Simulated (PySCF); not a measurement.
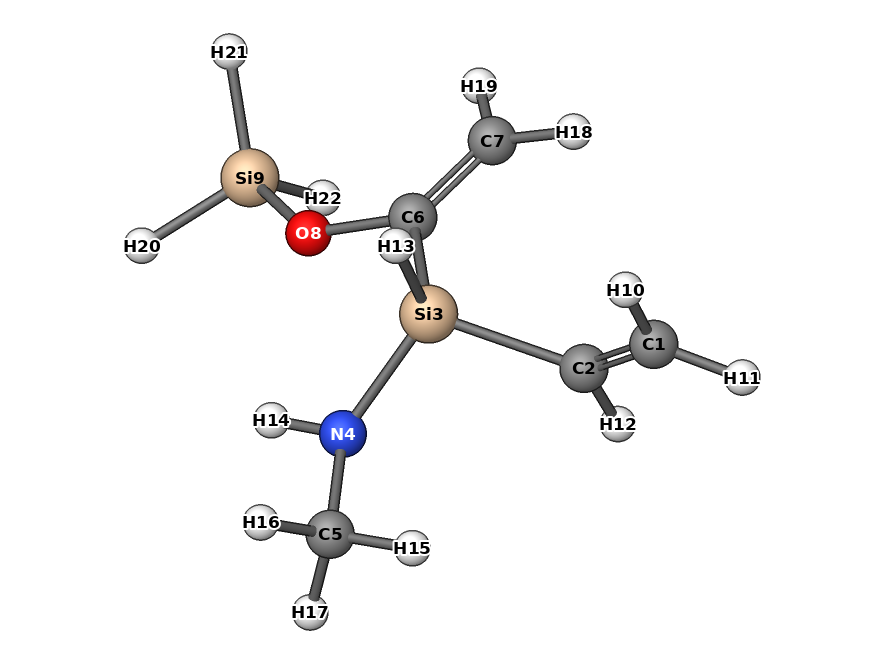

The questions are on isotropic NMR shieldings of the C atoms. Computed geometry: GFN2-xTB optimisation. No frequency run is at hand to confirm it as a minimum. Properties computed with GIAO PBE0/pcSseg-1 NMR shielding, non-relativistic, gas phase (PySCF 2.14.0).

**Which C atom is the most shielded (lowest chemical shift)?**

C5 (156.3 ppm).

**Which C atom is the least shielded (highest chemical shift)?**

C6 (17.2 ppm).

**How wide is the range of C shifts?**

139.1 ppm.

Give the isotropic NMR shieldings of the C atoms atom by atom.

```
atom  σ (ppm)
  C1     41.0
  C2     40.5
  C5    156.3
  C6     17.2
  C7     80.3
```

The geometry is semi-empirical. Around Si such bond lengths and angles can be off by a tenth of an ångström or more and by several degrees, and values that hang on the shape move with them.

Cost: the PBE0/pcSseg-1 NMR shielding run behind this (22 atoms in its input) took 56 s (wall time) on one thread of Arm Neoverse V1, with a peak memory of 1.1 GiB. The host was shared, so the time is rough.
